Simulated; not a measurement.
# Nudged elastic band, with input and output: GeNH3Cl4

GeNH3Cl4, computed with RHF/def2-SVP.

It belongs to a series of runs on one base structure; here: band between the two ends.

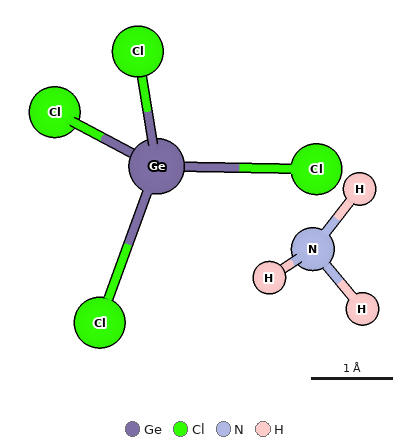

Figure 1. The starting structure (ball-and-stick view, seen at a tilt). Sticks mark near contacts. Bond lengths as drawn: Cl–Ge 2.13 to 2.14 Å and H–N 1.01 Å.

Input:
```yaml
crystal:
  periodic: [false, false, false]
  atoms:
    - { symbol: Ge, position_ang: [0.443014, 0.02252, -0.088659] }
    - { symbol: Cl, position_ang: [0.701603, 0.133114, 2.018453] }
    - { symbol: Cl, position_ang: [2.411782, 0.053675, -0.929422] }
    - { symbol: Cl, position_ang: [-0.561639, 1.720334, -0.880396] }
    - { symbol: Cl, position_ang: [-0.432909, -1.811883, -0.710434] }
    - { symbol: "N", position_ang: [-2.573681, -0.025264, 1.199447] }
    - { symbol: H, position_ang: [-3.267998, -0.263949, 0.511855] }
    - { symbol: H, position_ang: [-2.828092, 0.869838, 1.581421] }
    - { symbol: H, position_ang: [-2.646879, -0.698384, 1.943334] }
basis:
  gaussian: { orbitals: def2-SVP }
hamiltonian:
  xc: hf
neb:
  order_check: false
  images: 4
  f_tol: 0.03
  max_iterations: 60
  climbing: false
  final_atoms:
    - { symbol: Ge, position_ang: [-0.57658746, -0.06476186, -0.66248902] }
    - { symbol: Cl, position_ang: [-0.6767998, 0.82004248, 3.88445041] }
    - { symbol: Cl, position_ang: [1.29424175, -0.93599985, -0.14549218] }
    - { symbol: Cl, position_ang: [-0.36803426, 2.02550013, -1.0019988] }
    - { symbol: Cl, position_ang: [-1.24746809, -0.97660846, -2.47961556] }
    - { symbol: "N", position_ang: [-1.71579759, -0.29149619, 0.71682831] }
    - { symbol: H, position_ang: [-1.9039811, -1.24354982, 0.97961464] }
    - { symbol: H, position_ang: [-2.57794327, 0.2222306, 0.65473737] }
    - { symbol: H, position_ang: [-0.98242917, 0.44464397, 2.69956383] }
  initial_path:
    images:
      - { positions_ang: [[0.443014, 0.02252, -0.088659], [0.701603, 0.133114, 2.018453], [2.411782, 0.053675, -0.929422], [-0.561639, 1.720334, -0.880396], [-0.432909, -1.811883, -0.710434], [-2.573681, -0.025264, 1.199447], [-3.267998, -0.263949, 0.511855], [-2.828092, 0.869838, 1.581421], [-2.646879, -0.698384, 1.943334]] }
      - { positions_ang: [[0.26652552, 0.01275311, -0.05183698], [0.41808568, 0.07629332, 2.24042008], [2.28621003, 0.02940559, -0.84909266], [-0.75100796, 1.75826846, -0.82206065], [-0.67868937, -1.81024791, -0.72407069], [-2.38337589, -0.01382514, 0.99685936], [-3.08810709, -0.39836055, 0.38811396], [-2.65066398, 0.76556381, 1.55451014], [-2.17377593, -0.41984968, 1.91275644]] }
      - { positions_ang: [[0.09003704, 0.00298621, -0.01501496], [0.13456835, 0.01947265, 2.46238716], [2.16063806, 0.00513618, -0.76876331], [-0.94037693, 1.79620291, -0.76372529], [-0.92446973, -1.80861282, -0.73770738], [-2.19307079, -0.00238629, 0.79427172], [-2.90821618, -0.53277209, 0.26437292], [-2.47323596, 0.66128961, 1.52759927], [-1.70067287, -0.14131537, 1.88217887]] }
      - { positions_ang: [[-0.11388325, -0.01447016, -0.12978097], [-0.14111221, 0.15685834, 2.83558664], [1.93713001, -0.19279879, -0.61197735], [-0.90165598, 1.85723614, -0.78804585], [-1.08738155, -1.64155791, -1.09154369], [-2.0214941, -0.05563272, 0.69774798], [-2.6354128, -0.72869226, 0.35792485], [-2.42320622, 0.53176813, 1.34226254], [-1.3677829, 0.08729023, 2.03342484]] }
      - { positions_ang: [[-0.34523536, -0.03961601, -0.39613499], [-0.40895601, 0.48845041, 3.36001853], [1.61568588, -0.56439932, -0.37873476], [-0.63484512, 1.94136814, -0.89502233], [-1.16742482, -1.30908318, -1.78557963], [-1.86864585, -0.17356446, 0.70728815], [-2.26969695, -0.98612104, 0.66876975], [-2.50057474, 0.37699936, 0.99849996], [-1.17510604, 0.2659671, 2.36649434]] }
      - { positions_ang: [[-0.57658746, -0.06476186, -0.66248902], [-0.6767998, 0.82004248, 3.88445041], [1.29424175, -0.93599985, -0.14549218], [-0.36803426, 2.02550013, -1.0019988], [-1.24746809, -0.97660846, -2.47961556], [-1.71579759, -0.29149619, 0.71682831], [-1.9039811, -1.24354982, 0.97961464], [-2.57794327, 0.2222306, 0.65473737], [-0.98242917, 0.44464397, 2.69956383]] }
```

Hardware: 4 threads of Arm Neoverse V1, 24 GiB of memory available, shared host.

Launch command:
```bash
dft run input.yaml --threads 4 --pin off --max-ram 5120MiB --backend cpu --events-out ev --progress --plain --runs-dir out
```

Output:
```
Engine: dft, aarch64-unknown-linux-gnu
Functional definition: HF
  exchange = exact_x
  correlation = 0
1344 factors; integrals over basis functions are off by at most 3.8e-4 eV
mean field evaluation 1: about -107994.7393 eV, gradient 3.6e1 eV
mean field evaluation 2: about -107994.8070 eV, gradient 3.6e1 eV
mean field evaluation 4: about -107998.0350 eV, gradient 3.0e0 eV
mean field evaluation 8: about -107998.0639 eV, gradient 1.6e-4 eV
mean field -107998.06392795 eV, -3968.8556456351 hartree, gradient 2.5e-5 eV, S^2 0.000000; 0 other end points of the search recorded, 0 dependent functions left out
the calculation of the forces begins
reference -107998.06392795 eV, -3968.8556456351 hartree; 55, 55 occupied and 78, 78 virtual orbitals, 1344 factors
1347 factors; integrals over basis functions are off by at most 6.9e-4 eV
mean field evaluation 16: about -107997.6350 eV, gradient 9.5e-1 eV
mean field -107997.64016739 eV, -3968.8400727218 hartree, gradient 1.5e-5 eV, S^2 0.000000; 0 other end points of the search recorded, 0 dependent functions left out
[... from here on the field's lines of each further geometry are left out, up to the last ...]
NEB iter   1: max|band force component| = 9.299e0 eV/Å  barrier→ = 5.0067 eV  barrier← = 4.5829 eV  Δτ_max = 0.2000 Å  (211 SCF iters)
NEB iter   2: max|band force component| = 3.867e0 eV/Å  barrier→ = 3.3006 eV  barrier← = 2.8768 eV  Δτ_max = 0.2000 Å  (133 SCF iters)
NEB iter   3: max|band force component| = 2.820e0 eV/Å  barrier→ = 2.3921 eV  barrier← = 1.9683 eV  Δτ_max = 0.2000 Å  (132 SCF iters)
NEB iter   4: max|band force component| = 2.596e0 eV/Å  barrier→ = 1.5821 eV  barrier← = 1.1583 eV  Δτ_max = 0.2000 Å  (131 SCF iters)
NEB iter   5: max|band force component| = 1.082e0 eV/Å  barrier→ = 1.1435 eV  barrier← = 0.7197 eV  Δτ_max = 0.2000 Å  (131 SCF iters)
NEB iter   6: max|band force component| = 9.664e-1 eV/Å  barrier→ = 1.1059 eV  barrier← = 0.6821 eV  Δτ_max = 0.1470 Å  (132 SCF iters)
NEB iter   7: max|band force component| = 4.380e-1 eV/Å  barrier→ = 0.9732 eV  barrier← = 0.5494 eV  Δτ_max = 0.2000 Å  (132 SCF iters)
NEB iter   8: max|band force component| = 4.989e-1 eV/Å  barrier→ = 1.0728 eV  barrier← = 0.6490 eV  Δτ_max = 0.0994 Å  (132 SCF iters)
NEB iter   9: max|band force component| = 3.210e-1 eV/Å  barrier→ = 1.0543 eV  barrier← = 0.6305 eV  Δτ_max = 0.0998 Å  (136 SCF iters)
NEB iter  10: max|band force component| = 2.909e-1 eV/Å  barrier→ = 1.1126 eV  barrier← = 0.6888 eV  Δτ_max = 0.0996 Å  (136 SCF iters)
NEB iter  11: max|band force component| = 1.660e-1 eV/Å  barrier→ = 1.1375 eV  barrier← = 0.7137 eV  Δτ_max = 0.1999 Å  (138 SCF iters)
NEB iter  12: max|band force component| = 1.691e-1 eV/Å  barrier→ = 1.2787 eV  barrier← = 0.8550 eV  Δτ_max = 0.1002 Å  (135 SCF iters)
NEB iter  13: max|band force component| = 1.537e-1 eV/Å  barrier→ = 1.4262 eV  barrier← = 1.0025 eV  Δτ_max = 0.1002 Å  (130 SCF iters)
NEB iter  14: max|band force component| = 2.446e-1 eV/Å  barrier→ = 1.5221 eV  barrier← = 1.0983 eV  Δτ_max = 0.0503 Å  (135 SCF iters)
NEB iter  15: max|band force component| = 1.696e-1 eV/Å  barrier→ = 1.5517 eV  barrier← = 1.1279 eV  Δτ_max = 0.0503 Å  (140 SCF iters)
NEB iter  16: max|band force component| = 1.760e-1 eV/Å  barrier→ = 1.5943 eV  barrier← = 1.1706 eV  Δτ_max = 0.0501 Å  (139 SCF iters)
NEB iter  17: max|band force component| = 2.162e-1 eV/Å  barrier→ = 1.6125 eV  barrier← = 1.1887 eV  Δτ_max = 0.0502 Å  (137 SCF iters)
NEB iter  18: max|band force component| = 2.375e-1 eV/Å  barrier→ = 1.5734 eV  barrier← = 1.1496 eV  Δτ_max = 0.0998 Å  (138 SCF iters)
NEB iter  19: max|band force component| = 2.317e-1 eV/Å  barrier→ = 1.4324 eV  barrier← = 1.0087 eV  Δτ_max = 0.1000 Å  (135 SCF iters)
NEB iter  20: max|band force component| = 2.949e-1 eV/Å  barrier→ = 1.2948 eV  barrier← = 0.8710 eV  Δτ_max = 0.0501 Å  (136 SCF iters)
NEB iter  21: max|band force component| = 2.414e-1 eV/Å  barrier→ = 1.2466 eV  barrier← = 0.8228 eV  Δτ_max = 0.0502 Å  (136 SCF iters)
NEB iter  22: max|band force component| = 1.790e-1 eV/Å  barrier→ = 1.1946 eV  barrier← = 0.7709 eV  Δτ_max = 0.0501 Å  (137 SCF iters)
NEB iter  23: max|band force component| = 2.007e-1 eV/Å  barrier→ = 1.1412 eV  barrier← = 0.7175 eV  Δτ_max = 0.0250 Å  (135 SCF iters)
NEB iter  24: max|band force component| = 1.626e-1 eV/Å  barrier→ = 1.1193 eV  barrier← = 0.6956 eV  Δτ_max = 0.0250 Å  (132 SCF iters)
NEB iter  25: max|band force component| = 8.820e-2 eV/Å  barrier→ = 1.1130 eV  barrier← = 0.6892 eV  Δτ_max = 0.0250 Å  (139 SCF iters)
NEB iter  26: max|band force component| = 7.462e-2 eV/Å  barrier→ = 1.1106 eV  barrier← = 0.6868 eV  Δτ_max = 0.0250 Å  (132 SCF iters)
NEB iter  27: max|band force component| = 1.135e-1 eV/Å  barrier→ = 1.1147 eV  barrier← = 0.6910 eV  Δτ_max = 0.0125 Å  (125 SCF iters)
NEB iter  28: max|band force component| = 1.064e-1 eV/Å  barrier→ = 1.1224 eV  barrier← = 0.6987 eV  Δτ_max = 0.0125 Å  (107 SCF iters)
NEB iter  29: max|band force component| = 6.712e-2 eV/Å  barrier→ = 1.1297 eV  barrier← = 0.7059 eV  Δτ_max = 0.0250 Å  (109 SCF iters)
NEB iter  30: max|band force component| = 7.964e-2 eV/Å  barrier→ = 1.1490 eV  barrier← = 0.7252 eV  Δτ_max = 0.0250 Å  (132 SCF iters)
NEB iter  31: max|band force component| = 8.617e-2 eV/Å  barrier→ = 1.1702 eV  barrier← = 0.7465 eV  Δτ_max = 0.0250 Å  (139 SCF iters)
NEB iter  32: max|band force component| = 5.569e-2 eV/Å  barrier→ = 1.1885 eV  barrier← = 0.7647 eV  Δτ_max = 0.0501 Å  (132 SCF iters)
NEB iter  33: max|band force component| = 5.012e-2 eV/Å  barrier→ = 1.2325 eV  barrier← = 0.8087 eV  Δτ_max = 0.0501 Å  (131 SCF iters)
NEB iter  34: max|band force component| = 9.040e-2 eV/Å  barrier→ = 1.2892 eV  barrier← = 0.8655 eV  Δτ_max = 0.0251 Å  (139 SCF iters)
NEB iter  35: max|band force component| = 1.015e-1 eV/Å  barrier→ = 1.3037 eV  barrier← = 0.8799 eV  Δτ_max = 0.0125 Å  (138 SCF iters)
NEB iter  36: max|band force component| = 5.824e-2 eV/Å  barrier→ = 1.3044 eV  barrier← = 0.8806 eV  Δτ_max = 0.0125 Å  (108 SCF iters)
NEB iter  37: max|band force component| = 4.022e-2 eV/Å  barrier→ = 1.3023 eV  barrier← = 0.8786 eV  Δτ_max = 0.0125 Å  (109 SCF iters)
NEB iter  38: max|band force component| = 3.477e-2 eV/Å  barrier→ = 1.2951 eV  barrier← = 0.8714 eV  Δτ_max = 0.0125 Å  (107 SCF iters)
NEB iter  39: max|band force component| = 4.483e-2 eV/Å  barrier→ = 1.2764 eV  barrier← = 0.8527 eV  Δτ_max = 0.0063 Å  (118 SCF iters)
NEB iter  40: max|band force component| = 4.614e-2 eV/Å  barrier→ = 1.2693 eV  barrier← = 0.8456 eV  Δτ_max = 0.0062 Å  (109 SCF iters)
NEB iter  41: max|band force component| = 4.436e-2 eV/Å  barrier→ = 1.2620 eV  barrier← = 0.8382 eV  Δτ_max = 0.0125 Å  (109 SCF iters)
NEB iter  42: max|band force component| = 4.732e-2 eV/Å  barrier→ = 1.2472 eV  barrier← = 0.8235 eV  Δτ_max = 0.0250 Å  (109 SCF iters)
NEB iter  43: max|band force component| = 3.050e-2 eV/Å  barrier→ = 1.2238 eV  barrier← = 0.8000 eV  Δτ_max = 0.0250 Å  (116 SCF iters)
NEB iter  44: max|band force component| = 5.820e-2 eV/Å  barrier→ = 1.1986 eV  barrier← = 0.7749 eV  Δτ_max = 0.0125 Å  (125 SCF iters)
NEB iter  45: max|band force component| = 4.039e-2 eV/Å  barrier→ = 1.1863 eV  barrier← = 0.7625 eV  Δτ_max = 0.0125 Å  (109 SCF iters)
the calculation of the forces begins
reference -107997.60711938 eV, -3968.8388582300 hartree; 55, 55 occupied and 78, 78 virtual orbitals, 1348 factors
1347 factors; integrals over basis functions are off by at most 1.1e-3 eV
mean field evaluation 1312: about -107996.1328 eV, gradient 1.9e1 eV
mean field -107996.88574769 eV, -3968.8123483093 hartree, gradient 1.1e-5 eV, S^2 0.000000; 1 other end points of the search recorded, 0 dependent functions left out
the calculation of the forces begins
reference -107996.88574769 eV, -3968.8123483093 hartree; 55, 55 occupied and 78, 78 virtual orbitals, 1347 factors
NEB iter  46: max|band force component| = 2.579e-2 eV/Å  barrier→ = 1.1782 eV  barrier← = 0.7544 eV  Δτ_max = 0.0000 Å  (249 SCF iters)
```

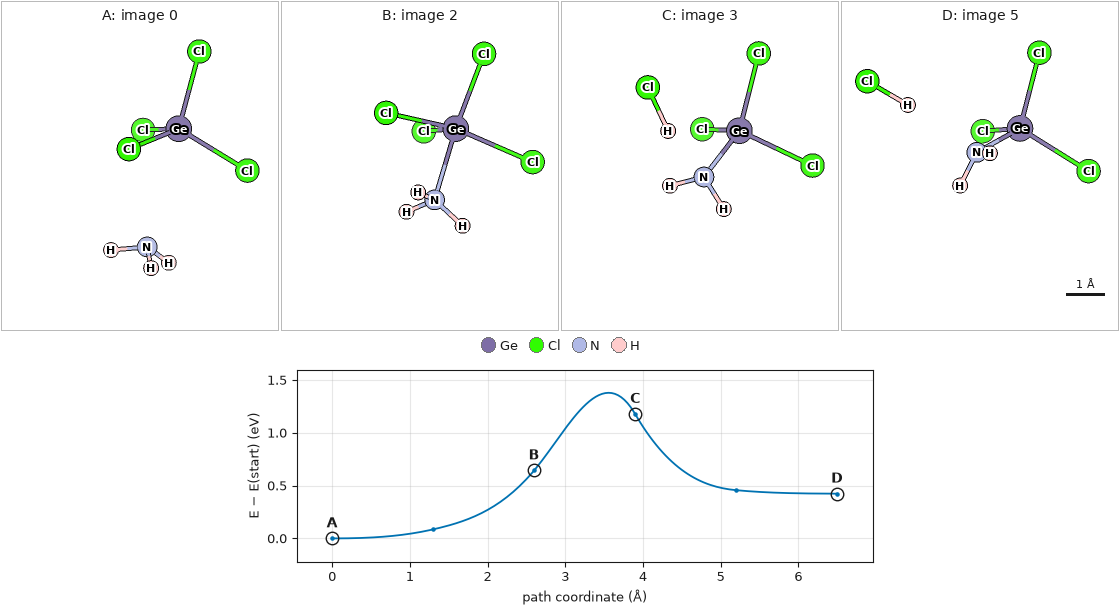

Figure 2. Images of the last band (counted from 0; ball-and-stick, seen at a tilt) above the energy along the path; the line is a cubic interpolation that uses the forces. The highest image is number 3, 1.178 eV above the start and 0.754 eV above the end; the end lies 0.424 eV above the start. The path is 6.50 Å long. The band converged in 46 iterations.

```
Total energy: -107996.88574769 eV, -3968.8123483093 hartree
Atom 0 at    -0.554833    -0.023442    -0.296392 Å, force    -0.267588    -0.089366    -0.404750 eV/Å
Atom 1 at     0.016304     0.597693     2.762549 Å, force    -0.215263    -0.012676     0.759848 eV/Å
Atom 2 at     1.544816    -0.363603    -0.036051 Å, force    -0.312112    -0.065078     0.189745 eV/Å
Atom 3 at    -0.710761     2.007314    -0.943887 Å, force     0.013762     0.007219    -0.220980 eV/Å
Atom 4 at    -1.033284    -1.541208    -1.729924 Å, force    -0.094207     0.000786    -0.459128 eV/Å
Atom 5 at    -1.964414    -0.267371     0.856712 Å, force     0.106784    -0.003469    -0.177755 eV/Å
Atom 6 at    -2.677841    -0.852066     0.453333 Å, force     0.111266    -0.067096     0.013343 eV/Å
Atom 7 at    -2.381437     0.597631     1.163677 Å, force     0.054098    -0.056323    -0.094125 eV/Å
Atom 8 at    -0.993349    -0.154946     2.415583 Å, force     0.603260     0.286003     0.393803 eV/Å
Dipole moment:    -0.627716    -0.086213     0.116164 e Å
this run last wrote the band of iteration 46 to [file]
```

The last band as extended XYZ (Å, eV, eV/Å):
```
9
Properties=species:S:1:pos:R:3:forces:R:3 image=0 energy=-107998.06393
Ge    0.4430    0.0225   -0.0887    0.0031  -0.0004  -0.0003
Cl    0.7016    0.1331    2.0185   -0.0015   0.0013   0.0002
Cl    2.4118    0.0537   -0.9294   -0.0011   0.0002   0.0002
Cl   -0.5616    1.7203   -0.8804   -0.0013  -0.0011  -0.0008
Cl   -0.4329   -1.8119   -0.7104   -0.0011   0.0002   0.0010
N    -2.5737   -0.0253    1.1994   -0.0018   0.0016   0.0013
H    -3.2680   -0.2639    0.5119    0.0009   0.0007  -0.0019
H    -2.8281    0.8698    1.5814    0.0029   0.0007   0.0021
H    -2.6469   -0.6984    1.9433   -0.0001  -0.0032  -0.0018
9
Properties=species:S:1:pos:R:3:forces:R:3 image=1 energy=-107997.97833
Ge   -0.0378    0.0279    0.1008    0.0336  -0.0050   0.0035
Cl    0.4796    0.1638    2.2014    0.0308  -0.0709  -0.0121
Cl    1.9970   -0.0511   -0.6706    0.0284   0.0700  -0.0666
Cl   -0.7315    1.8607   -0.7934   -0.0131  -0.0172   0.0091
Cl   -0.7612   -1.7807   -0.8434    0.0468  -0.0590   0.0890
N    -2.1857   -0.0433    1.0450   -0.0317   0.0205   0.0001
H    -2.8470   -0.5127    0.4483   -0.0243   0.0543  -0.0308
H    -2.5324    0.8815    1.2414   -0.0073   0.0252   0.0217
H    -2.1357   -0.5462    1.9162   -0.0632  -0.0181  -0.0139
9
Properties=species:S:1:pos:R:3:forces:R:3 image=2 energy=-107997.42036
Ge   -0.2445    0.0752    0.0626    0.2897   0.1122   0.3334
Cl    0.2783    0.6493    2.2617    0.2243   0.0529  -0.4590
Cl    1.8165   -0.4429   -0.2851    0.2579  -0.0385  -0.2171
Cl   -0.7000    1.9594   -0.8603   -0.0105  -0.0315   0.0960
Cl   -1.0322   -1.4249   -1.3931    0.0315   0.1243   0.2963
N    -2.0266   -0.2050    1.0683   -0.0450   0.0672   0.1968
H    -2.6523   -0.8799    0.6536    0.0387  -0.0633   0.1847
H    -2.4849    0.6918    1.1263   -0.1039   0.0573  -0.0417
H    -1.7092   -0.4231    2.0117   -0.6828  -0.2807  -0.3895
9
Properties=species:S:1:pos:R:3:forces:R:3 image=3 energy=-107996.88575
Ge   -0.5548   -0.0234   -0.2964   -0.2676  -0.0894  -0.4047
Cl    0.0163    0.5977    2.7625   -0.2153  -0.0127   0.7598
Cl    1.5448   -0.3636   -0.0361   -0.3121  -0.0651   0.1897
Cl   -0.7108    2.0073   -0.9439    0.0138   0.0072  -0.2210
Cl   -1.0333   -1.5412   -1.7299   -0.0942   0.0008  -0.4591
N    -1.9644   -0.2674    0.8567    0.1068  -0.0035  -0.1778
H    -2.6778   -0.8521    0.4533    0.1113  -0.0671   0.0133
H    -2.3814    0.5976    1.1637    0.0541  -0.0563  -0.0941
H    -0.9933   -0.1549    2.4156    0.6033   0.2860   0.3938
9
Properties=species:S:1:pos:R:3:forces:R:3 image=4 energy=-107997.60712
Ge   -0.6180   -0.0318   -0.5803   -0.0056  -0.0041  -0.0207
Cl   -0.2410    0.5920    3.6342   -0.0107   0.0007   0.0589
Cl    1.3404   -0.5060    0.1054   -0.0147  -0.0105   0.0024
Cl   -0.6467    2.0016   -1.2197    0.0007  -0.0015  -0.0219
Cl   -1.0517   -1.3413   -2.2130   -0.0083   0.0116  -0.0312
N    -1.8525   -0.2309    0.7209    0.0006   0.0085  -0.0084
H    -2.4083   -1.0669    0.6736    0.0215  -0.0144   0.0195
H    -2.4449    0.5684    0.8667    0.0000  -0.0018  -0.0140
H    -0.8321    0.0149    2.6578    0.0164   0.0116   0.0154
9
Properties=species:S:1:pos:R:3:forces:R:3 image=5 energy=-107997.64017
Ge   -0.5766   -0.0648   -0.6625   -0.0010  -0.0010   0.0071
Cl   -0.6768    0.8200    3.8845   -0.0081  -0.0081  -0.0279
Cl    1.2942   -0.9360   -0.1455   -0.0049  -0.0035  -0.0035
Cl   -0.3680    2.0255   -1.0020   -0.0030  -0.0017  -0.0019
Cl   -1.2475   -0.9766   -2.4796    0.0025   0.0030   0.0033
N    -1.7158   -0.2915    0.7168    0.0150   0.0123   0.0003
H    -1.9040   -1.2435    0.9796    0.0000  -0.0141  -0.0023
H    -2.5779    0.2222    0.6547   -0.0081   0.0030  -0.0041
H    -0.9824    0.4446    2.6996    0.0076   0.0100   0.0291
```

Summary:

```csv
quantity,value
outcome,converged
"highest image above the start",1.178 eV
"highest image above the end",0.754 eV
wall time,5.6 min (CPU time 20 min)
peak memory,0.42 GiB
```

Remarks:

Whether the highest image is a saddle point, and of what order, was not checked.
